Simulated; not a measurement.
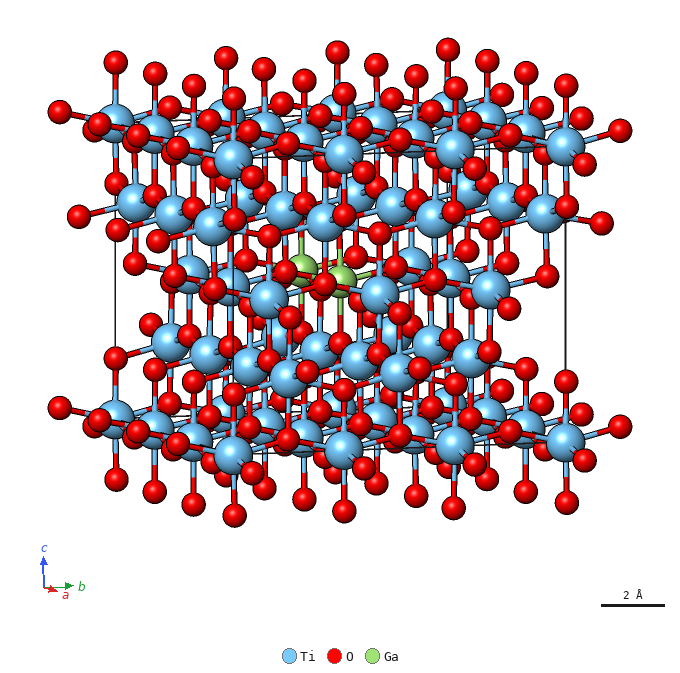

Fig. 1: The starting structure (ball-and-stick view of the cell of the calculation, seen slightly off an axis; bonded neighbours outside the cell are drawn too). An atom can appear more than once, as a periodic image.

**Geometry relaxation, with input and output: Ti$_{34}$Ga$_{2}$O$_{72}$ (part 1 of 3)**

- system: Ti$_{34}$Ga$_{2}$O$_{72}$ (defect cell, 108 atoms in the cell)
- method: DFT, PBEsol, PAW, plane waves

### Input file
```yaml
crystal:
  lattice:
    - [11.311282, 0.000005, -0.000027]
    - [0.000005, 11.311282, -0.000027]
    - [-0.000023, -0.000023, 9.548388]
  atoms:
    - { symbol: Ti, position: [0.000158, 0.000033, 0.997621] }
    - { symbol: Ti, position: [0.998372, 0.333320, 0.000736] }
    - { symbol: Ti, position: [0.000994, 0.666709, 0.002655] }
    - { symbol: Ti, position: [0.332761, 0.001359, 0.002527] }
    - { symbol: Ti, position: [0.333390, 0.333965, 0.998072] }
    - { symbol: Ti, position: [0.334327, 0.672115, 0.001914] }
    - { symbol: Ti, position: [0.664756, 0.999357, 0.002253] }
    - { symbol: Ti, position: [0.663800, 0.331725, 0.001161] }
    - { symbol: Ti, position: [0.665569, 0.664406, 0.998081] }
    - { symbol: Ti, position: [0.999291, 0.167588, 0.249889] }
    - { symbol: Ti, position: [0.998107, 0.499613, 0.254997] }
    - { symbol: Ti, position: [0.005250, 0.835233, 0.248307] }
    - { symbol: Ti, position: [0.333510, 0.164408, 0.249314] }
    - { symbol: Ti, position: [0.332254, 0.497006, 0.248334] }
    - { symbol: Ti, position: [0.331338, 0.834827, 0.254052] }
    - { symbol: Ti, position: [0.670752, 0.167273, 0.250441] }
    - { symbol: Ti, position: [0.668218, 0.498448, 0.255542] }
    - { symbol: Ti, position: [0.666370, 0.835217, 0.248457] }
    - { symbol: Ti, position: [0.167843, 0.003415, 0.749826] }
    - { symbol: Ti, position: [0.167055, 0.330338, 0.748770] }
    - { symbol: Ti, position: [0.167113, 0.666407, 0.745905] }
    - { symbol: Ti, position: [0.499699, 0.999813, 0.750083] }
    - { symbol: Ti, position: [0.498713, 0.333103, 0.749608] }
    - { symbol: Ti, position: [0.500654, 0.664343, 0.749924] }
    - { symbol: Ti, position: [0.832081, 0.998807, 0.750688] }
    - { symbol: Ti, position: [0.833643, 0.336535, 0.750340] }
    - { symbol: Ti, position: [0.834796, 0.665247, 0.749061] }
    - { symbol: Ti, position: [0.169551, 0.164630, 0.500280] }
    - { symbol: Ti, position: [0.165540, 0.833816, 0.498398] }
    - { symbol: Ti, position: [0.498847, 0.169349, 0.498896] }
    - { symbol: Ti, position: [0.497369, 0.832588, 0.499148] }
    - { symbol: Ti, position: [0.836352, 0.165781, 0.497442] }
    - { symbol: Ti, position: [0.832530, 0.500470, 0.498047] }
    - { symbol: Ti, position: [0.834999, 0.833551, 0.501237] }
    - { symbol: O, position: [0.999089, 0.002446, 0.203248] }
    - { symbol: O, position: [0.996876, 0.335128, 0.203761] }
    - { symbol: O, position: [0.999746, 0.669645, 0.208670] }
    - { symbol: O, position: [0.334521, 0.001578, 0.206242] }
    - { symbol: O, position: [0.333738, 0.329289, 0.207578] }
    - { symbol: O, position: [0.331842, 0.668040, 0.206759] }
    - { symbol: O, position: [0.667135, 0.000213, 0.205629] }
    - { symbol: O, position: [0.665639, 0.333378, 0.208382] }
    - { symbol: O, position: [0.665536, 0.670177, 0.209119] }
    - { symbol: O, position: [0.000142, 0.171174, 0.455640] }
    - { symbol: O, position: [0.000868, 0.500824, 0.455838] }
    - { symbol: O, position: [0.000710, 0.829960, 0.457453] }
    - { symbol: O, position: [0.334241, 0.169087, 0.458283] }
    - { symbol: O, position: [0.334396, 0.500121, 0.455920] }
    - { symbol: O, position: [0.332257, 0.830250, 0.460437] }
    - { symbol: O, position: [0.666236, 0.170180, 0.455677] }
    - { symbol: O, position: [0.668710, 0.499384, 0.458148] }
    - { symbol: O, position: [0.668381, 0.834881, 0.454149] }
    - { symbol: O, position: [0.000224, 0.164482, 0.044192] }
    - { symbol: O, position: [0.001077, 0.501885, 0.043050] }
    - { symbol: O, position: [0.997152, 0.834621, 0.043147] }
    - { symbol: O, position: [0.331637, 0.166647, 0.039784] }
    - { symbol: O, position: [0.331447, 0.499753, 0.042867] }
    - { symbol: O, position: [0.335464, 0.834009, 0.042788] }
    - { symbol: O, position: [0.666188, 0.167025, 0.045070] }
    - { symbol: O, position: [0.668142, 0.501723, 0.041723] }
    - { symbol: O, position: [0.665999, 0.832567, 0.044937] }
    - { symbol: O, position: [0.999986, 0.004221, 0.794111] }
    - { symbol: O, position: [0.002032, 0.333727, 0.794768] }
    - { symbol: O, position: [0.998638, 0.663903, 0.790768] }
    - { symbol: O, position: [0.332804, 0.001125, 0.793512] }
    - { symbol: O, position: [0.335007, 0.330589, 0.791689] }
    - { symbol: O, position: [0.336526, 0.666950, 0.793552] }
    - { symbol: O, position: [0.665238, 0.999719, 0.790896] }
    - { symbol: O, position: [0.667587, 0.332459, 0.794302] }
    - { symbol: O, position: [0.667636, 0.668760, 0.791650] }
    - { symbol: O, position: [0.165505, 0.164567, 0.293381] }
    - { symbol: O, position: [0.166178, 0.502030, 0.289557] }
    - { symbol: O, position: [0.169245, 0.831062, 0.297066] }
    - { symbol: O, position: [0.500542, 0.168395, 0.295955] }
    - { symbol: O, position: [0.500139, 0.500035, 0.293563] }
    - { symbol: O, position: [0.499744, 0.833644, 0.292234] }
    - { symbol: O, position: [0.832734, 0.167590, 0.289929] }
    - { symbol: O, position: [0.828982, 0.498551, 0.297407] }
    - { symbol: O, position: [0.830584, 0.831093, 0.291113] }
    - { symbol: O, position: [0.164447, 0.999094, 0.957250] }
    - { symbol: O, position: [0.166388, 0.334546, 0.959251] }
    - { symbol: O, position: [0.165087, 0.668184, 0.957775] }
    - { symbol: O, position: [0.499079, 0.996923, 0.957492] }
    - { symbol: O, position: [0.499093, 0.333088, 0.959682] }
    - { symbol: O, position: [0.498871, 0.665614, 0.955575] }
    - { symbol: O, position: [0.834468, 0.997116, 0.954962] }
    - { symbol: O, position: [0.835270, 0.334742, 0.958543] }
    - { symbol: O, position: [0.835542, 0.668528, 0.957555] }
    - { symbol: O, position: [0.165253, 0.001291, 0.543957] }
    - { symbol: O, position: [0.167970, 0.334094, 0.540921] }
    - { symbol: O, position: [0.167799, 0.665271, 0.537660] }
    - { symbol: O, position: [0.499900, 0.002121, 0.543441] }
    - { symbol: O, position: [0.498375, 0.335902, 0.542583] }
    - { symbol: O, position: [0.501056, 0.666814, 0.544237] }
    - { symbol: O, position: [0.834132, 0.003826, 0.539733] }
    - { symbol: O, position: [0.831541, 0.335835, 0.541435] }
    - { symbol: O, position: [0.831204, 0.667150, 0.541143] }
    - { symbol: O, position: [0.164746, 0.164860, 0.708271] }
    - { symbol: O, position: [0.165311, 0.501067, 0.709257] }
    - { symbol: O, position: [0.166816, 0.832083, 0.709907] }
    - { symbol: O, position: [0.500667, 0.170708, 0.711707] }
    - { symbol: O, position: [0.498284, 0.497253, 0.710516] }
    - { symbol: O, position: [0.498006, 0.830791, 0.705423] }
    - { symbol: O, position: [0.835600, 0.167478, 0.711069] }
    - { symbol: O, position: [0.832664, 0.500619, 0.705469] }
    - { symbol: O, position: [0.832992, 0.833476, 0.708471] }
    - { symbol: Ga, position: [0.164720, 0.502868, 0.498823] }
    - { symbol: Ga, position: [0.501204, 0.500506, 0.502240] }
  symmetry: { detect: false }
kpoints:
  mp_grid: { grid: [1, 1, 1], shift: [0.25, 0.25, 0.25] }
hamiltonian:
  xc: pbesol
scf:
  occupations: { method: fermi_dirac, width: 0.01 }
relax:
  f_tol: 0.03
  max_steps: 80
  escape_saddle: false
  adjacent_minimum: "off"
output:
  forces: true
  eigenvalues: true
  populations: true
```

Hardware: 1 × NVIDIA H100 80GB HBM3, 4 threads of AMD EPYC, 65 GiB of memory available, shared host.

Launched with:
```bash
dft run in.yaml --threads 4 --pin off --max-ram 61750MiB --runs-dir r --events-out ev --progress --plain --backend cuda --devices 0, --max-vram 37GiB
```

### The program's output
```
Pseudopotentials: kind: paw
Functional definition: PBEsol
  exchange = pbesol_x
  correlation = pbesol_c
Crystal: 108 atoms, lattice volume = 1221.669 Å³
Basis set: ecut = 420 eV, 23803 PW (Γ), exchange–correlation on 160×160×128 points (8 copies of the dense FFT grid, shifted against one another)
Bands: 541, of which v1, the nominal top of the filled ones, is band 433 counted from 1 (432 counted from 0)
Symmetry: 1 space group operations
k-points: 1
Non-local potential: Ti, projectors of the file, l = 0: 3, l = 1: 2, l = 2: 3, l = 3: 1
Non-local potential: O, projectors of the file, l = 0: 2, l = 1: 2, l = 2: 1
Non-local potential: Ga, projectors of the file, l = 0: 2, l = 1: 2, l = 2: 3, l = 3: 1
PAW form: soft (Blöchl's): semilocal exchange-correlation on the pseudo side does not see the compensation charge
PAW frozen core: Ti, regenerated for the run's functional, and the local potential with it (the file was generated under x = pbe(κ = 0.804, μ = 0.2195149727645171), c = pbe(β = 0.06672455060314922))
PAW frozen core: O, regenerated for the run's functional, and the local potential with it (the file was generated under x = pbe(κ = 0.804, μ = 0.2195149727645171), c = pbe(β = 0.06672455060314922))
PAW frozen core: Ga, regenerated for the run's functional, and the local potential with it (the file was generated under x = pbe(κ = 0.804, μ = 0.2195149727645171), c = pbe(β = 0.06672455060314922))
PAW one-centre angular grid: Ti, 590 points (default); XC on 64 Gauss nodes
PAW one-centre angular grid: O, 110 points (default); XC on 64 Gauss nodes
PAW one-centre angular grid: Ga, 590 points (default); XC on 64 Gauss nodes
Initial density: superposition of atomic densities (neutral atoms: chi_scale 0, normalization atom), corrected by the library's trained network
Initial wavefunctions: pseudopotential atomic-orbital guess
Functional: x = pbesol(κ = 0.804, μ = 0.12345679012345678), c = pbesol(β = 0.046)
SCF iter   1: F=—  HF=-132121.635876 eV  |F-HF|=—  |Δ(HF+E_count)|=         —  Δρ=2.86e-2  dr2=1.37e1  ethr=1.77e-3  ⟨swp⟩=5.0  Hψ=1909  notcnv=0  defer=95
preconditioner: auto → Resta (q_TF=auto, 2.576 Å⁻¹)  ε∞=7.9  [insulator: Δε(μ)=0.164 eV  Ē_g=9.824 eV  σ=0.010 eV  W_gap=1.00  n_scr=346 (ndim 8)  ℏωp=25.9 eV  f_vac=0.103  D(μ)=0.11/eV (n_scr^D=0)  ε∞_Penn≈7.9]
SCF iter   2: F=—  HF=-132122.132491 eV  |F-HF|=—  |Δ(HF+E_count)|=   4.97e-1  Δρ=2.86e-2  dr2=1.11e1  ethr=1.58e-3  ⟨swp⟩=2.0  Hψ=928  notcnv=0  defer=100
SCF iter   3: F=—  HF=-132120.668894 eV  |F-HF|=—  |Δ(HF+E_count)|=    1.46e0  Δρ=1.50e-2  dr2=3.54e0  ethr=1.28e-3  ⟨swp⟩=2.0  Hψ=929  notcnv=0  defer=98
SCF iter   4: F=—  HF=-132120.470049 eV  |F-HF|=—  |Δ(HF+E_count)|=   1.99e-1  Δρ=1.02e-2  dr2=1.74e0  ethr=4.09e-4  ⟨swp⟩=2.0  Hψ=498  notcnv=0  defer=98
SCF iter   5: F=—  HF=-132120.593176 eV  |F-HF|=—  |Δ(HF+E_count)|=   1.23e-1  Δρ=1.83e-2  dr2=5.76e0  ethr=2.01e-4  ⟨swp⟩=2.0  Hψ=679  notcnv=0  defer=98  recentre
SCF iter   6: F=—  HF=-132120.404809 eV  |F-HF|=—  |Δ(HF+E_count)|=   1.88e-1  Δρ=7.89e-3  dr2=1.02e0  ethr=2.01e-4  ⟨swp⟩=2.0  Hψ=839  notcnv=0  defer=98
SCF iter   7: F=—  HF=-132120.367988 eV  |F-HF|=—  |Δ(HF+E_count)|=   3.68e-2  Δρ=3.70e-3  dr2=2.08e-1  ethr=1.17e-4  ⟨swp⟩=2.0  Hψ=449  notcnv=0  defer=98
SCF iter   8: F=—  HF=-132120.370398 eV  |F-HF|=—  |Δ(HF+E_count)|=   2.41e-3  Δρ=4.08e-3  dr2=2.54e-1  ethr=2.40e-5  ⟨swp⟩=2.0  Hψ=455  notcnv=0  defer=98
SCF iter   9: F=—  HF=-132120.362970 eV  |F-HF|=—  |Δ(HF+E_count)|=   7.43e-3  Δρ=1.48e-3  dr2=3.52e-2  ethr=2.40e-5  ⟨swp⟩=2.0  Hψ=463  notcnv=0  defer=98
SCF iter  10: F=—  HF=-132120.368657 eV  |F-HF|=—  |Δ(HF+E_count)|=   5.69e-3  Δρ=2.73e-3  dr2=1.21e-1  ethr=4.06e-6  ⟨swp⟩=2.0  Hψ=527  notcnv=0  defer=98  recentre
SCF iter  11: F=—  HF=-132120.369746 eV  |F-HF|=—  |Δ(HF+E_count)|=   1.09e-3  Δρ=1.34e-3  dr2=3.36e-2  ethr=4.06e-6  ⟨swp⟩=2.0  Hψ=635  notcnv=0  defer=98
SCF iter  12: F=—  HF=-132120.373023 eV  |F-HF|=—  |Δ(HF+E_count)|=   3.28e-3  Δρ=4.29e-4  dr2=2.79e-3  ethr=3.89e-6  ⟨swp⟩=1.0  Hψ=443  notcnv=0  defer=98
SCF iter  13: F=—  HF=-132120.357579 eV  |F-HF|=—  |Δ(HF+E_count)|=   1.54e-2  Δρ=3.83e-4  dr2=2.52e-3  ethr=3.22e-7  ⟨swp⟩=2.0  Hψ=553  notcnv=0  defer=98
SCF iter  14: F=—  HF=-132120.357544 eV  |F-HF|=—  |Δ(HF+E_count)|=   3.50e-5  Δρ=8.56e-5  dr2=1.06e-4  ethr=2.91e-7  ⟨swp⟩=1.0  Hψ=443  notcnv=0  defer=98
SCF iter  15: F=—  HF=-132120.357558 eV  |F-HF|=—  |Δ(HF+E_count)|=   1.41e-5  Δρ=5.22e-5  dr2=3.94e-5  ethr=1.23e-8  ⟨swp⟩=2.0  Hψ=499  notcnv=0  defer=98
SCF iter  16: F=-132120.357561 eV  HF=-132120.357566 eV  |F-HF|=5.09e-6  |Δ(HF+E_count)|=   7.89e-6  Δρ=3.07e-5  dr2=1.21e-5  ethr=2.60e-9  ⟨swp⟩=10.0  Hψ=2028  notcnv=0
SCF 1 converged in 16 iterations: F = -132120.357561 eV  dr2 = 1.21e-5
  greatest PAW one-centre occupation: 0.999 electrons in one spin orbital (limit 2), on the Ti atom at site 17 (counted from 0), in its partial waves of l = 0
relax step   1: F+E_penalty+E_count = -132120.35756077 eV  Δ(F+E_penalty+E_count) = +0.000e0 eV  max|allowed force component| = 1.591e0 eV/Å  Δτ_max = 0.0000 Å  (16 SCF iters, dr2 threshold 2.25e-5 eV, accepted)
Initial density: handed on by an earlier stage of this run
Initial wavefunctions: those handed on with the density
iter 1 solved again at ethr=5.79e-5 eV; its pass at ethr=3.10e-3 eV (dr2=5.02e-1 eV) is discarded
SCF iter   1: F=—  HF=-132121.182855 eV  |F-HF|=—  |Δ(HF+E_count)|=         —  Δρ=5.68e-3  dr2=4.98e-1  ethr=5.79e-5  ⟨swp⟩=1.0  Hψ=1344  notcnv=0  defer=98
preconditioner: auto → LDOS  [insulator: Δε(μ)=0.040 eV  Ē_g=9.953 eV  σ=0.010 eV  W_gap=0.76  n_scr=346 (ndim 8)  ℏωp=25.9 eV  f_vac=0.097  D(μ)=42.50/eV (n_scr^D=322)  ε∞_Penn≈7.8  β→1.0]
relax step   2: F+E_penalty+E_count = -132121.14898754 eV  Δ(F+E_penalty+E_count) = -7.914e-1 eV  max|allowed force component| = 8.913e-1 eV/Å  Δτ_max = 0.0420 Å  (11 SCF iters, dr2 threshold 1.00e-4 eV, accepted)
preconditioner: auto → LDOS  [insulator: Δε(μ)=0.032 eV  Ē_g=9.952 eV  σ=0.010 eV  W_gap=0.67  n_scr=346 (ndim 8)  ℏωp=25.9 eV  f_vac=0.097  D(μ)=55.44/eV (n_scr^D=504)  ε∞_Penn≈7.8  β→1.0]
relax step   3: F+E_penalty+E_count = -132121.40351904 eV  Δ(F+E_penalty+E_count) = -2.545e-1 eV  max|allowed force component| = 3.926e-1 eV/Å  Δτ_max = 0.0501 Å  (11 SCF iters, dr2 threshold 4.97e-5 eV, accepted)
preconditioner: auto → LDOS  [insulator: Δε(μ)=0.048 eV  Ē_g=9.962 eV  σ=0.010 eV  W_gap=0.84  n_scr=346 (ndim 8)  ℏωp=25.9 eV  f_vac=0.096  D(μ)=29.99/eV (n_scr^D=178)  ε∞_Penn≈7.8  β→1.0]
relax step   4: F+E_penalty+E_count = -132121.37265297 eV  Δ(F+E_penalty+E_count) = +3.087e-2 eV  max|allowed force component| = 4.007e-1 eV/Å  Δτ_max = 0.1385 Å  (11 SCF iters, dr2 threshold 2.99e-5 eV, rejected (line search))
preconditioner: auto → LDOS  [insulator: Δε(μ)=0.046 eV  Ē_g=9.958 eV  σ=0.010 eV  W_gap=0.82  n_scr=346 (ndim 8)  ℏωp=25.9 eV  f_vac=0.097  D(μ)=32.61/eV (n_scr^D=226)  ε∞_Penn≈7.8  β→1.0]
relax step   5: F+E_penalty+E_count = -132121.48766005 eV  Δ(F+E_penalty+E_count) = -8.414e-2 eV  max|allowed force component| = 9.270e-2 eV/Å  Δτ_max = 0.0434 Å  (16 SCF iters, accepted)
preconditioner: auto → LDOS  [insulator: Δε(μ)=0.030 eV  Ē_g=9.953 eV  σ=0.010 eV  W_gap=0.64  n_scr=346 (ndim 8)  ℏωp=25.9 eV  f_vac=0.096  D(μ)=58.84/eV (n_scr^D=536)  ε∞_Penn≈7.8  β→1.0]
relax step   6: F+E_penalty+E_count = -132121.48211055 eV  Δ(F+E_penalty+E_count) = +5.550e-3 eV  max|allowed force component| = 9.044e-2 eV/Å  Δτ_max = 0.0318 Å  (13 SCF iters, rejected (line search))
preconditioner: auto → LDOS  [insulator: Δε(μ)=0.039 eV  Ē_g=9.956 eV  σ=0.010 eV  W_gap=0.75  n_scr=346 (ndim 8)  ℏωp=25.9 eV  f_vac=0.097  D(μ)=44.01/eV (n_scr^D=330)  ε∞_Penn≈7.8  β→1.0]
relax step   7: F+E_penalty+E_count = -132121.48549792 eV  Δ(F+E_penalty+E_count) = +2.162e-3 eV  max|allowed force component| = 1.143e-1 eV/Å  Δτ_max = 0.0159 Å  (15 SCF iters, rejected (line search))
preconditioner: auto → LDOS  [insulator: Δε(μ)=0.044 eV  Ē_g=9.953 eV  σ=0.010 eV  W_gap=0.80  n_scr=346 (ndim 8)  ℏωp=25.9 eV  f_vac=0.097  D(μ)=36.65/eV (n_scr^D=254)  ε∞_Penn≈7.8  β→1.0]
```

Cost: the PBEsol relaxation behind this (108 atoms in its input) took 78 s (wall time) on one NVIDIA H100 GPU, with 4 threads of AMD EPYC 7R13. The machine was shared with other jobs. The program was a development build.
